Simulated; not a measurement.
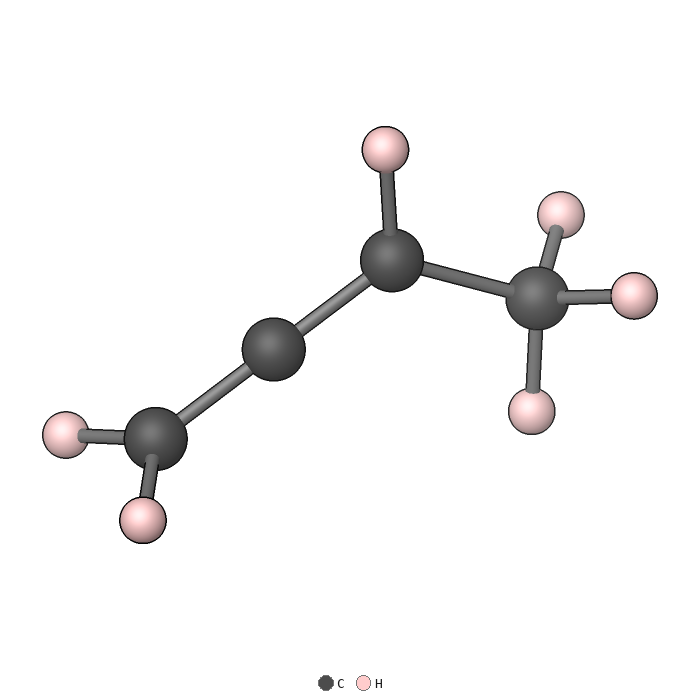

The structure as it stands in the input.

The calculation was set up as follows.

```yaml
crystal:
  periodic: [false, false, false]
  atoms:
    - {symbol: C, position_ang: [-1.019754, 1.636018, -0.806398]}
    - {symbol: C, position_ang: [-0.208577, 0.649979, -0.558467]}
    - {symbol: C, position_ang: [0.600904, -0.337331, -0.307173]}
    - {symbol: C, position_ang: [0.523925, -1.221181, 0.899210]}
    - {symbol: H, position_ang: [-1.932815, 1.486221, -1.374260]}
    - {symbol: H, position_ang: [-0.809246, 2.641627, -0.455676]}
    - {symbol: H, position_ang: [1.394697, -0.538872, -1.024625]}
    - {symbol: H, position_ang: [0.385241, -2.265814, 0.605554]}
    - {symbol: H, position_ang: [-0.302916, -0.932416, 1.548016]}
    - {symbol: H, position_ang: [1.451541, -1.169530, 1.476817]}
basis:
  gaussian: {orbitals: "6-31G*"}
magnetization: {spin_polarized: true, initial_magnetization: 0}
hamiltonian: {xc: {name: r2SCAN}, dispersion: d3bj}
md: {timestep: 1 fs, n_steps: 30, ensemble: nvt_nose_hoover, temperature: 700, initial_velocities: maxwell_boltzmann, seed: 3}
```

It was started with:

```sh
dft run in.yaml --threads 4 --pin off --events-out ev --progress --plain --max-ram 10444MiB
```

What the program printed (its end):

```
mean field -4240.76450122 eV, -155.8452209263 hartree, gradient 2.5e-5 eV, S^2 0.000000; 1 other end points of the search recorded, 0 dependent functions left out
the calculation of the forces begins
reference -4240.76450835 eV, -155.8452211883 hartree; 15, 15 occupied and 57, 57 virtual orbitals, 924 factors
md step    30: t =    30.00 fs  T =   271.2 K  F+E_penalty+E_count = -4240.80989706 eV  E_kin = 0.280437 eV  conserved = -4240.54403042 eV  (36 SCF iters, 3 dispersion substeps)
Total energy: -4240.80990419 eV, -155.8468894546 hartree
Atom 0 at    -1.033253     1.599321    -0.720010 Å, force    -0.509319     2.094489    -0.268527 eV/Å
Atom 1 at    -0.149829     0.656879    -0.614077 Å, force    -0.252939    -0.657763    -0.048591 eV/Å
Atom 2 at     0.616250    -0.372340    -0.381463 Å, force    -0.160348    -0.548390     1.280385 eV/Å
Atom 3 at     0.476184    -1.164115     0.918495 Å, force     3.476795    -0.773647    -1.819171 eV/Å
Atom 4 at    -2.025109     1.524373    -1.215349 Å, force     0.697912    -0.222315     0.225379 eV/Å
Atom 5 at    -0.753459     2.645360    -0.408824 Å, force    -0.387914    -0.966322    -0.100920 eV/Å
Atom 6 at     1.438379    -0.616949    -1.002453 Å, force     0.795621    -0.245632    -0.939837 eV/Å
Atom 7 at     0.544172    -2.251662     0.855435 Å, force     0.347891    -0.336345    -0.935692 eV/Å
Atom 8 at    -0.466647    -1.055856     1.231242 Å, force    -3.640477     1.154505     2.172429 eV/Å
Atom 9 at     1.296008    -0.931829     1.604451 Å, force    -0.367222     0.501419     0.434545 eV/Å
Dipole moment:     0.026484    -0.059011     0.052528 e Å
```

The calculation finished and met its thresholds.

Time and hardware: a run of the calculation behind this (10 atoms in its input) needed 32 s of wall time on 4 threads of Intel Xeon Platinum 8488C. The host was shared, so the time is rough. The program was a development build.
